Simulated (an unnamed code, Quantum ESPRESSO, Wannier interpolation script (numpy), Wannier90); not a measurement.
# 1T ReF2 monolayer: intrinsic Hall effects, part 2 of 3

Wanted: a Wannier model of 1T ReF2 monolayer with spin–orbit coupling, checked against the run, and its Hall response.

Quantum ESPRESSO and Wannier90; PBE with U = 0.75 eV on Re, plane waves, spinors with spin–orbit coupling; Wannier interpolation.

So far. Step 4 (Self-consistent run): The largest moment ends at 0.41 μB, far under the largest typed one.

### 8. Wannier90

Level of this step: PBE+U plane-wave DFT on spinors with spin-orbit coupling, PseudoDojo norm-conserving fully relativistic potentials; Wannier functions (Wannier90).

The subspace is chosen for smoothness across the zone with the frozen states kept; with no localisation steps the functions are the projections of the trial orbitals on that subspace.

The input, w.win:

```
num_wann = 28
num_bands = 94
exclude_bands = 1-8
dis_win_max = 29.85
dis_froz_max = 2.37
dis_num_iter = 100
dis_conv_tol = 1e-7
dis_mix_ratio = 0.8
num_iter = 0
conv_tol = 1e-6
conv_window = 4
num_print_cycles = 50
guiding_centres = true
spinors = true
spn_formatted = true
write_u_matrices = true
begin projections
f=-0.000000,0.000000,0.500000:s;d
f=0.333333,0.666667,0.607172:s;p
f=0.666667,0.333333,0.392828:s;p
end projections
begin unit_cell_cart
ang
 2.71999879 -0.00000000 -0.00000000
 -1.35999939 2.35558805 0.00000000
 -0.00000000 -0.00000000 15.40000000
end unit_cell_cart
begin atoms_frac
Re -0.00000000 0.00000000 0.50000000
F 0.33333333 0.66666667 0.60717199
F 0.66666667 0.33333333 0.39282801
end atoms_frac
mp_grid = 6 6 1
begin kpoints
 0.0000000000 0.0000000000 0.0000000000
 0.0000000000 0.1666666667 0.0000000000
 0.0000000000 0.3333333333 0.0000000000
 ... (the rest of the uniform mesh)
end kpoints
```

On the command line:

```sh
OMP_NUM_THREADS=1 mpirun -n 4 wannier90.x w > wannier90.out
```

The program printed:

```text
[excerpt: banners, tables of k-points and intermediate centres left out]
                                    SYSTEM
                                    ------
                              Lattice Vectors (Ang)
                    a_1     2.719999  -0.000000  -0.000000
                    a_2    -1.359999   2.355588   0.000000
                    a_3    -0.000000  -0.000000  15.400000
                   Unit Cell Volume:      98.67083  (Ang^3)
                        Reciprocal-Space Vectors (Ang^-1)
                    b_1     2.309996   1.333677   0.000000
                    b_2     0.000000   2.667353   0.000000
                    b_3     0.000000   0.000000   0.407999
 *----------------------------------------------------------------------------*
 |   Site       Fractional Coordinate          Cartesian Coordinate (Ang)     |
 +----------------------------------------------------------------------------+
 | re   1   0.00000   0.00000   0.50000   |   -0.00000   0.00000   7.70000    |
 | f    1   0.33333   0.66667   0.60717   |   -0.00000   1.57039   9.35045    |
 | f    2   0.66667   0.33333   0.39283   |    1.36000   0.78520   6.04955    |
 *----------------------------------------------------------------------------*
                                ------------
[... cut ...]
  WF centre and spread   10  ( -0.000129, -0.000008,  7.700000 )     1.24425147
  WF centre and spread   11  ( -0.000111, -0.000008,  7.700000 )     1.30390576
  WF centre and spread   12  (  0.000140, -0.000022,  7.699999 )     1.24425108
  WF centre and spread   13  ( -0.000012,  1.570399,  9.340175 )     0.40245572
  WF centre and spread   14  ( -0.000012,  1.570399,  9.340354 )     0.39784032
  WF centre and spread   15  ( -0.000000,  1.570392,  9.323446 )     0.52983876
  WF centre and spread   16  ( -0.000000,  1.570392,  9.321644 )     0.53841709
  WF centre and spread   17  (  0.000009,  1.572896,  9.324335 )     0.51859285
  WF centre and spread   18  (  0.000013,  1.572443,  9.325729 )     0.51974173
  WF centre and spread   19  (  0.000002,  1.567855,  9.324334 )     0.51859588
  WF centre and spread   20  ( -0.000003,  1.568315,  9.325729 )     0.51974215
  WF centre and spread   21  (  1.360011,  0.785189,  6.059824 )     0.40245444
  WF centre and spread   22  (  1.360011,  0.785190,  6.059647 )     0.39784146
  WF centre and spread   23  (  1.360000,  0.785195,  6.076554 )     0.52983792
  WF centre and spread   24  (  1.360000,  0.785195,  6.078356 )     0.53841791
  WF centre and spread   25  (  1.359987,  0.782692,  6.075666 )     0.51859547
  WF centre and spread   26  (  1.359991,  0.783146,  6.074271 )     0.51974200
  WF centre and spread   27  (  1.360001,  0.787734,  6.075665 )     0.51859283
  WF centre and spread   28  (  1.359997,  0.787274,  6.074271 )     0.51974182
  Sum of centres and spreads ( 10.880130, 18.844321,215.599998 )    25.65852776
         Spreads (Ang^2)       Omega I      =    20.015707866
        ================       Omega D      =     0.127786834
                               Omega OD     =     5.515033009
    Final Spread (Ang^2)       Omega Total  =    25.658527709
 Writing checkpoint file w.chk... done
 *---------------------------------------------------------------------------*
 |                               PLOTTING                                    |
 *---------------------------------------------------------------------------*
 *===========================================================================*
 *===========================================================================*
 All done: wannier90 exiting
```

Wannier90's subspace iteration was stopped at its cap, which is common practice; the check of the interpolation is the first test of the model.

Read from the output:

| Item | Value |
| --- | --- |
| gauge-invariant spread | 20.02 Å² |
| diagonal spread | 0.1278 Å² |
| off-diagonal spread | 5.515 Å² |
| total spread | 25.66 Å² |

### 9. Check of the interpolation

Before any sum the model is held against the path.

The input, w.win:

```
(the same file with)
geninterp = true
```

On the command line:

```sh
OMP_NUM_THREADS=1 postw90.x w > geninterp.out
```

The program printed:

```text
[excerpt: banners, tables of k-points and intermediate centres left out]
                                    SYSTEM
                                    ------
                              Lattice Vectors (Ang)
                    a_1     2.719999  -0.000000  -0.000000
                    a_2    -1.359999   2.355588   0.000000
                    a_3    -0.000000  -0.000000  15.400000
                   Unit Cell Volume:      98.67083  (Ang^3)
                        Reciprocal-Space Vectors (Ang^-1)
                    b_1     2.309996   1.333677   0.000000
                    b_2     0.000000   2.667353   0.000000
                    b_3     0.000000   0.000000   0.407999
 *----------------------------------------------------------------------------*
 |   Site       Fractional Coordinate          Cartesian Coordinate (Ang)     |
 +----------------------------------------------------------------------------+
 | re   1   0.00000   0.00000   0.50000   |   -0.00000   0.00000   7.70000    |
 | f    1   0.33333   0.66667   0.60717   |   -0.00000   1.57039   9.35045    |
 | f    2   0.66667   0.33333   0.39283   |    1.36000   0.78520   6.04955    |
 *----------------------------------------------------------------------------*
 *-------------------------------- POSTW90 -----------------------------------*
 |  Number of Wannier Functions               :                28             |
 |  Number of electrons per state             :                 1             |
 |  Scissor shift applied to conduction bands :             0.000             |
 |  Number of valence bands                   :       not defined             |
 |  Fermi energy (eV)                         :             0.000             |
 |  Output verbosity (1=low, 5=high)          :                 1             |
[... cut ...]
 *----------------------------------------------------------------------------*
 *----------------------------------------------------------------------------*
 *------------------------Generic Band Interpolation--------------------------*
 |  Compute Properties at given k-points      :                 T             |
 |  Calculate band gradients                  :                 F             |
 |  Write data into a single file             :                 T             |
 *----------------------------------------------------------------------------*
 *---------------------------------- K-MESH ----------------------------------*
 +----------------------------------------------------------------------------+
 |                    Distance to Nearest-Neighbour Shells                    |
 |                    ------------------------------------                    |
 |          Shell             Distance (Ang^-1)          Multiplicity         |
 |          -----             -----------------          ------------         |
 +----------------------------------------------------------------------------+
 | The b-vectors are chosen automatically                                     |
 | The following shells are used:                       1,  2                 |
 +----------------------------------------------------------------------------+
 |                        Shell   # Nearest-Neighbours                        |
 |                        -----   --------------------                        |
 |                          1               2                                 |
 |                          2               6                                 |
 +----------------------------------------------------------------------------+
 | Completeness relation is fully satisfied [Eq. (B1), PRB 56, 12847 (1997)]  |
 +----------------------------------------------------------------------------+
 |                  b_k Vectors (Ang^-1) and Weights (Ang^2)                  |
 |                  ----------------------------------------                  |
 |            No.         b_k(x)      b_k(y)      b_k(z)        w_b           |
 |            ---        --------------------------------     --------        |
 +----------------------------------------------------------------------------+
 |                           b_k Directions (Ang^-1)                          |
 |                           -----------------------                          |
 |            No.           x           y           z                         |
 |            ---        --------------------------------                     |
 +----------------------------------------------------------------------------+
 Reading restart information from file w.chk :
 written on   at 21:14:52 ... done
 *---------------------------------------------------------------------------*
 |                      Generic Band Interpolation routines                  |
 *---------------------------------------------------------------------------*
 |                                All done.                                  |
 *---------------------------------------------------------------------------*
 *===========================================================================*
 *===========================================================================*
 All done: postw90 exiting
```

Wannier model against the run's bands. Electronic bands along the path, in eV, zero at the Fermi level; # counts the bands kept:

```tsv
point	#10	#11	#12	#13	#14	#15	#16	#17
Γ	-4.52	-2.43	-2.19	-1.73	-1.47	0.18	0.37	1.00
M	-4.98	-0.55	0.09	0.64	1.02	1.39	1.41	3.08
K	-2.10	-2.05	-1.86	-0.18	0.25	0.44	1.02	1.08
Γ	-4.52	-2.43	-2.19	-1.73	-1.47	0.18	0.37	1.00
```

The same for DFT:

```tsv
point	#10	#11	#12	#13	#14	#15	#16	#17
Γ	-4.52	-2.43	-2.19	-1.73	-1.47	0.18	0.37	1.00
M	-4.98	-0.55	0.09	0.64	1.02	1.39	1.41	3.08
K	-2.10	-2.05	-1.86	-0.18	0.25	0.44	1.02	1.08
Γ	-4.52	-2.43	-2.19	-1.73	-1.47	0.18	0.37	1.00
```

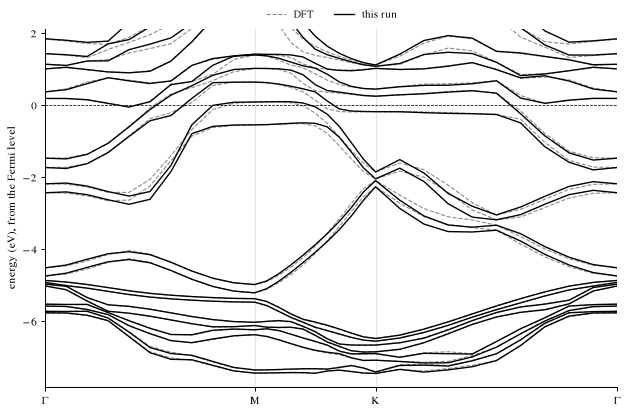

Electronic bands along the path; dashed: DFT.

Read from the output:

| Quantity | Value |
| --- | --- |
| miss along the path near the Fermi energy, r.m.s. | 0.0591 eV |
| miss along the path near the Fermi energy, largest | 0.2865 eV |

### 10. Hall conductivity by postw90

postw90 sums the same curvature point by point at zero temperature, here on a coarse mesh as a check of size and sign.

The input, w.win:

```
(the same file with)
berry = true
berry_task = ahc
berry_kmesh = 66 66 1
berry_curv_adpt_kmesh = 5
berry_curv_adpt_kmesh_thresh = 100
fermi_energy_min = -0.2278
fermi_energy_max = 1.7722
fermi_energy_step = 0.1
```

On the command line:

```sh
OMP_NUM_THREADS=1 mpirun -n 4 postw90.x w > ahc.out
```

The program printed:

```text
[excerpt: banners, tables of k-points and intermediate centres left out]
                                    SYSTEM
                                    ------
                              Lattice Vectors (Ang)
                    a_1     2.719999  -0.000000  -0.000000
                    a_2    -1.359999   2.355588   0.000000
                    a_3    -0.000000  -0.000000  15.400000
                   Unit Cell Volume:      98.67083  (Ang^3)
                        Reciprocal-Space Vectors (Ang^-1)
                    b_1     2.309996   1.333677   0.000000
                    b_2     0.000000   2.667353   0.000000
                    b_3     0.000000   0.000000   0.407999
 *----------------------------------------------------------------------------*
 |   Site       Fractional Coordinate          Cartesian Coordinate (Ang)     |
 +----------------------------------------------------------------------------+
 | re   1   0.00000   0.00000   0.50000   |   -0.00000   0.00000   7.70000    |
 | f    1   0.33333   0.66667   0.60717   |   -0.00000   1.57039   9.35045    |
 | f    2   0.66667   0.33333   0.39283   |    1.36000   0.78520   6.04955    |
 *----------------------------------------------------------------------------*
 *-------------------------------- POSTW90 -----------------------------------*
 |  Number of Wannier Functions               :                28             |
 |  Number of electrons per state             :                 1             |
 |  Scissor shift applied to conduction bands :             0.000             |
 |  Number of valence bands                   :       not defined             |
 |  Fermi energy     :      21 steps from   -0.228 to    1.772 eV             |
 |  Output verbosity (1=low, 5=high)          :                 1             |
[... cut ...]
 ==========    -0.0891    -0.0294   363.8191
 Fermi energy (ev):    0.7722
  Points triggering refinement:    1( 0.02%)
 AHC (S/cm)       x          y          z
 ==========    -0.0019     0.3163    39.9380
 Fermi energy (ev):    0.8722
  Points triggering refinement:    0( 0.00%)
 AHC (S/cm)       x          y          z
 ==========     0.1631     0.0794  -342.7701
 Fermi energy (ev):    0.9722
  Points triggering refinement:    1( 0.02%)
 AHC (S/cm)       x          y          z
 ==========    -0.0989    -0.0528  -514.1020
 Fermi energy (ev):    1.0722
  Points triggering refinement:    2( 0.05%)
 AHC (S/cm)       x          y          z
 ==========    -0.2848    -0.1887  -520.9896
 Fermi energy (ev):    1.1722
  Points triggering refinement:    3( 0.07%)
 AHC (S/cm)       x          y          z
 ==========    -0.3006     0.1164  -269.3599
 Fermi energy (ev):    1.2722
  Points triggering refinement:    0( 0.00%)
 AHC (S/cm)       x          y          z
 ==========    -0.1255    -0.4462  -175.8502
 Fermi energy (ev):    1.3722
  Points triggering refinement:   26( 0.60%)
 AHC (S/cm)       x          y          z
 ==========     0.8379     0.0026   152.0617
 Fermi energy (ev):    1.4722
  Points triggering refinement:   24( 0.55%)
 AHC (S/cm)       x          y          z
 ==========     0.5707     0.0923   564.4612
 Fermi energy (ev):    1.5722
  Points triggering refinement:    7( 0.16%)
 AHC (S/cm)       x          y          z
 ==========    -0.1142    -0.1608   536.8800
 Fermi energy (ev):    1.6722
  Points triggering refinement:    8( 0.18%)
 AHC (S/cm)       x          y          z
 ==========    -0.0368    -0.2606   492.3222
 Fermi energy (ev):    1.7722
  Points triggering refinement:   25( 0.57%)
 AHC (S/cm)       x          y          z
 ==========    -0.1824    -0.0420   429.1470
 *===========================================================================*
 *===========================================================================*
 All done: postw90 exiting
```

T = 0 K, mesh [66, 66, 1]. The anomalous Hall conductivity, xy by shift of the Fermi energy, zero at the Fermi energy typed for the model:

```tsv
shift of the Fermi energy (eV)	anomalous Hall conductivity, xy (e²/h)
-1.000	0.694
-0.900	0.607
-0.800	1.14
-0.700	1.29
-0.600	1.31
-0.500	1.54
-0.400	1.58
-0.300	1.76
-0.200	1.93
-0.100	1.45
0.000	0.159
0.100	-1.36
0.200	-2.04
0.300	-2.07
0.400	-1.07
0.500	-0.699
0.600	0.605
0.700	2.24
0.800	2.13
0.900	1.96
1.000	1.71
```

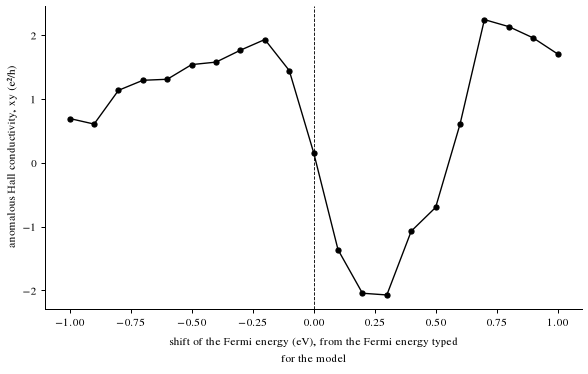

Anomalous Hall conductivity, xy, plotted against shift of the Fermi energy.

The scan is centred on the Fermi energy typed for the model. At zero temperature and on this coarse mesh it is a rough check.

(Part 2 of 3 ends here.)

[Logs and program files are shortened in this print: banners, set-up blocks, solver, clock and traceback lines can be left out without a mark of their own.]

[Logs are printed without paths, hosts, clocks, repeated set-up lines and the standing remarks that a program may print on its own settings, such as how far it seeks lower states.]

[Hosts, paths, dates, database ids (printed as entryN), source tags and the programs' standing remarks are cut or masked in the printed files.]

[Where a cell is said to come from a database of computed structures, the database is the Materials Project.]

[Lattice constants of own cells that a recipe calls measured were typed without a cited source.]

[This study's Quantum ESPRESSO runs used version 7.5.]
